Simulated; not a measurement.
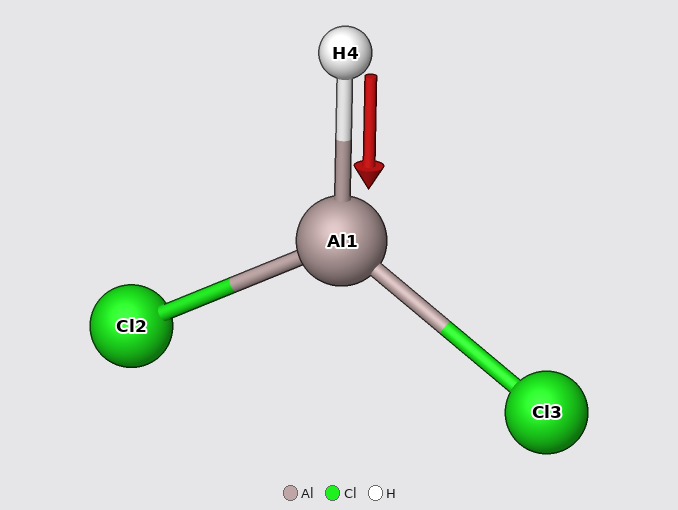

The arrows show one normal mode. Harmonic vibrations computed with RKS PBE0-D4/def2-TZVP at a stationary point of the same level.

Question: Describe the motion.

Answer: Mostly Al–H stretching.

Question: Estimate its harmonic wavenumber.

Answer: 2012 cm⁻¹; it is mode 6 of 6 counted from the lowest.

The PBE0-D4/def2-TZVP vibrational analysis behind this (4 atoms in its input) took 8.5 s of wall time on 4 threads (processor not recorded). The program was a development build.
